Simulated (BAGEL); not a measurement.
**CH5BS (SMILES BSC): B3LYP/6-31G(d) (density fitting with qzvpp-jkfit, spherical functions)**

Aim: the energy change on altering one bond length of CH5BS at B3LYP/6-31G* (density fitting with qzvpp-jkfit, spherical functions), from 2 runs. 

The results are computed with BAGEL 1.2.2.

### 1 The system as given

CH5BS: 8 atoms, total charge 0, spin state singlet. SMILES: `BSC`. The shape is that of a PBE0-D4/def2-TZVP optimisation.

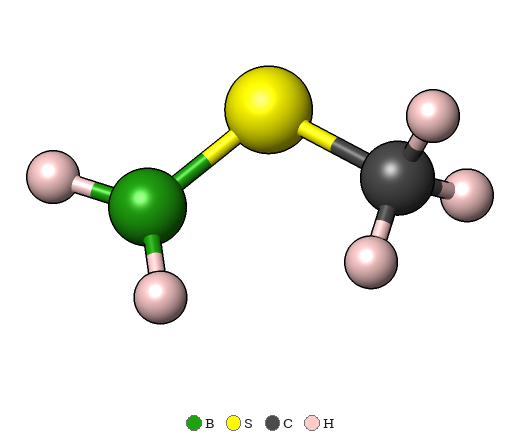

The structure, seen from a chosen angle (boron green, sulfur yellow, carbon dark grey, hydrogen pink).

### 2 The energy at B3LYP/6-31G(d) (density fitting with qzvpp-jkfit, spherical functions)

File job.json:

```json
{ "bagel" : [

{
  "title" : "molecule",
  "basis" : "6-31gs.json",
  "df_basis" : "qzvpp-jkfit",
  "angstrom" : "true",
  "geometry" : [
    { "atom" : "B", "xyz" : [   -0.869900,    0.955400,   -0.908000 ] },
    { "atom" : "S", "xyz" : [    0.707800,    0.854100,   -0.159000 ] },
    { "atom" : "C", "xyz" : [    0.741400,   -0.735700,    0.702900 ] },
    { "atom" : "H", "xyz" : [   -1.667800,    0.075300,   -0.790300 ] },
    { "atom" : "H", "xyz" : [   -1.086100,    1.947800,   -1.532900 ] },
    { "atom" : "H", "xyz" : [    0.910600,   -0.561000,    1.765100 ] },
    { "atom" : "H", "xyz" : [    1.559600,   -1.337000,    0.307300 ] },
    { "atom" : "H", "xyz" : [   -0.203500,   -1.256000,    0.559200 ] }
  ]
},
{ "title" : "ks", "xc_func" : "b3lyp" },
{ "title" : "print", "file" : "orbitals.molden", "orbitals" : "true" }

]}
```

The basis set 6-31G* is read from a file made from the Basis Set Exchange's data (not shown).

On the command line:

```
$ BAGEL_NUM_THREADS=1 BAGEL job.json > job.out
```

The program printed:

```text
* using 1 threads per process

  ===============================================================
  ===============================================================

  *** Geometry ***

  { "atom" : "B", "xyz" : [     -1.643873,      1.805444,     -1.715871 ] },
  { "atom" : "S", "xyz" : [      1.337548,      1.614015,     -0.300466 ] },
  { "atom" : "C", "xyz" : [      1.401043,     -1.390272,      1.328288 ] },
  { "atom" : "H", "xyz" : [     -3.151685,      0.142296,     -1.493451 ] },
  { "atom" : "H", "xyz" : [     -2.052432,      3.680809,     -2.896761 ] },
  { "atom" : "H", "xyz" : [      1.720785,     -1.060136,      3.335556 ] },
  { "atom" : "H", "xyz" : [      2.947217,     -2.526564,      0.580713 ] },
  { "atom" : "H", "xyz" : [     -0.384559,     -2.373496,      1.056735 ] },

  Number of auxiliary basis functions:      368

  Since a DF basis is specified, we compute 2- and 3-index integrals:
    o Being stored without compression. Storage requirement is 0.009 GB

  Number of basis functions:       56
  Number of electrons      :       32

    * METHOD: MOLECULE                             0.11

  *** Kohn-Sham DFT ***

    * Removing 13541 points whose weight is below 1.00e-10
    * Grid points: 105707

  === Nuclear Repulsion ===
    94.6542449087

       - DIIS with orbital gradients will be used.

  === KS iteration (b3lyp / 6-31gs.json) ===
      0       -421.79971348          0.15380616           0.20
      1       -357.13972551          0.22979164           0.20
      2       -420.18844793          0.10140084           0.20
      3       -451.61254186          0.13413846           0.20
      4       -453.50024125          0.13423696           0.20
      5       -452.91750378          0.14005106           0.20
      6       -448.94290278          0.14326704           0.20
      7       -455.88013640          0.12406508           0.20
      8       -429.27133856          0.20326930           0.21
      9       -464.00365015          0.02396562           0.20
     10       -464.15680368          0.00604201           0.20
     11       -464.16170794          0.00400059           0.20
     12       -464.16674749          0.00115018           0.20
     13       -464.16704617          0.00040222           0.20
     14       -464.16708925          0.00003747           0.20
     15       -464.16708968          0.00001502           0.20
     16       -464.16708975          0.00000182           0.20
     17       -464.16708975          0.00000050           0.20
     18       -464.16708975          0.00000012           0.20
     19       -464.16708975          0.00000009           0.20
     20       -464.16708975          0.00000002           0.20
     21       -464.16708975          0.00000001           0.20
     22       -464.16708975          0.00000000           0.20
    * SCF iteration converged.

    * Permanent dipole moment:
           (   -0.082636,     0.583391,    -0.347407) a.u.

    * METHOD: KS                                   5.00

    * METHOD: PRINT                                0.01

  ===============================================================
```

It took 5.4 s on 1 thread of Arm Neoverse V2, shared host; peak memory 0.29 GiB.

### 3 The distorted shape, same level

File calc.json:

```json
{ "bagel": [

{
  "title": "molecule",
  "basis": "6-31gs.json",
  "df_basis": "qzvpp-jkfit",
  "angstrom": "true",
  "geometry": [
    { "atom": "B", "xyz": [   -0.696946,    0.161508,   -0.408097 ] },
    { "atom": "S", "xyz": [    0.880754,    0.060208,    0.340903 ] },
    { "atom": "C", "xyz": [    0.914354,   -1.529592,    1.202803 ] },
    { "atom": "H", "xyz": [   -1.494846,   -0.718592,   -0.290397 ] },
    { "atom": "H", "xyz": [   -1.086100,    1.947800,   -1.532900 ] },
    { "atom": "H", "xyz": [    1.083554,   -1.354892,    2.265003 ] },
    { "atom": "H", "xyz": [    1.732554,   -2.130892,    0.807203 ] },
    { "atom": "H", "xyz": [   -0.030546,   -2.049892,    1.059103 ] }
  ]
},
{
  "title": "ks",
  "xc_func": "b3lyp"
},
{
  "title": "print",
  "file": "orbitals.molden",
  "orbitals": "true"
}

]}
```

The basis set 6-31G* is read from a file made from the Basis Set Exchange's data (not shown).

On the command line:

```
$ BAGEL_NUM_THREADS=1 BAGEL calc.json > calc.out
```

The program printed:

```text
* using 1 threads per process

  ===============================================================
  ===============================================================

  *** Geometry ***

  { "atom" : "B", "xyz" : [     -1.317037,      0.305206,     -0.771192 ] },
  { "atom" : "S", "xyz" : [      1.664384,      0.113777,      0.644213 ] },
  { "atom" : "C", "xyz" : [      1.727879,     -2.890510,      2.272968 ] },
  { "atom" : "H", "xyz" : [     -2.824850,     -1.357942,     -0.548771 ] },
  { "atom" : "H", "xyz" : [     -2.052432,      3.680809,     -2.896761 ] },
  { "atom" : "H", "xyz" : [      2.047620,     -2.560375,      4.280235 ] },
  { "atom" : "H", "xyz" : [      3.274053,     -4.026802,      1.525393 ] },
  { "atom" : "H", "xyz" : [     -0.057724,     -3.873734,      2.001415 ] },

  Number of auxiliary basis functions:      368

  Since a DF basis is specified, we compute 2- and 3-index integrals:
    o Being stored without compression. Storage requirement is 0.009 GB

  Number of basis functions:       56
  Number of electrons      :       32

    * METHOD: MOLECULE                             0.11

  *** Kohn-Sham DFT ***

    * Removing 12820 points whose weight is below 1.00e-10
    * Grid points: 106428

  === Nuclear Repulsion ===
    92.5658630248

       - DIIS with orbital gradients will be used.

  === KS iteration (b3lyp / 6-31gs.json) ===
      0       -422.14094837          0.15576704           0.21
      1       -356.35661713          0.21831077           0.20
      2       -420.54114319          0.10134818           0.20
      3       -452.72470207          0.12931229           0.21
      4       -449.41670498          0.13161859           0.20
      5       -454.17861814          0.12997932           0.20
      6       -454.14992729          0.13040173           0.21
      7       -455.31969245          0.11410383           0.20
      8       -429.88383771          0.20295250           0.20
      9       -463.77802132          0.02922184           0.20
     10       -463.89800686          0.02021806           0.20
     11       -464.01898170          0.00959888           0.20
     12       -464.04956310          0.00152181           0.20
     13       -464.05017541          0.00100206           0.20
     14       -464.05046356          0.00012418           0.20
     15       -464.05046967          0.00001907           0.21
     16       -464.05046977          0.00000936           0.20
     17       -464.05046979          0.00000700           0.20
     18       -464.05046981          0.00000047           0.20
     19       -464.05046981          0.00000016           0.20
     20       -464.05046981          0.00000012           0.20
     21       -464.05046981          0.00000003           0.20
     22       -464.05046981          0.00000001           0.20
     23       -464.05046981          0.00000000           0.20
    * SCF iteration converged.

    * Permanent dipole moment:
           (   -0.299229,     1.093394,    -0.714857) a.u.

    * METHOD: KS                                   5.26

    * METHOD: PRINT                                0.01

  ===============================================================
```

It took 5.7 s on 1 thread of Arm Neoverse V2, shared host; peak memory 0.3 GiB.

### 4 Results

At B3LYP/6-31G* (density fitting with qzvpp-jkfit, spherical functions):

| quantity | value |
| --- | --- |
| first shape: total energy | -464.16709 Eh |
| first shape: dipole moment | 1.74 D |
| first shape: HOMO energy | -7.47 eV |
| first shape: LUMO energy | -0.83 eV |
| first shape: HOMO–LUMO gap | 6.64 eV |
| distorted shape: total energy | -464.05047 Eh |
| distorted shape: dipole moment | 3.41 D |
| distorted shape: HOMO energy | -6.90 eV |
| distorted shape: LUMO energy | -1.24 eV |
| distorted shape: HOMO–LUMO gap | 5.66 eV |
| energy change with the B1–H5 bond stretched from 1.193 to 2.146 Å | 3.173 eV |

What this shows: With the B1–H5 bond stretched from 1.193 to 2.146 Å the energy rises by 3.17 eV (306 kJ/mol). The first shape isn't relaxed at this level, so the change isn't measured from a minimum.
